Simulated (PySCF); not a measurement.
```xyz
9
charge -1, multiplicity 1
C    -2.8674    0.2683    0.8977
C    -1.5744    0.4586    0.5560
P    -0.5150   -0.0711   -0.7372
P     1.0301    1.1895   -0.1343
H    -3.4091    0.8991    1.6626
H    -3.5452   -0.4008    0.3442
H    -1.0437    1.1101    1.2573
H     1.0964    1.9285   -1.2662
H     2.1411    0.3932   -0.6194
```

Geometry: a frame of a GFN2-xTB molecular-dynamics simulation, not a minimum.

What structure does this define?

Formula C₂H₅P₂⁻. As SMILES it reads `C=C[P-]P`. It has no ring. Among its groups: alkene. Coordination: 2 C trigonal planar; 1 P bent; 1 P trigonal pyramidal.

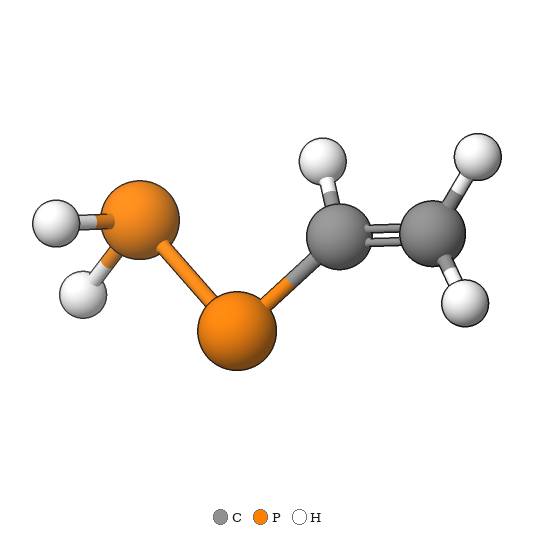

Run time: the TDDFT PBE0/def2-SVPD run behind this (9 atoms in its input) took 3.9 s of wall time on one thread of AMD EPYC 9R14, with a peak memory of 0.56 GiB. The host was shared, so the time is rough.
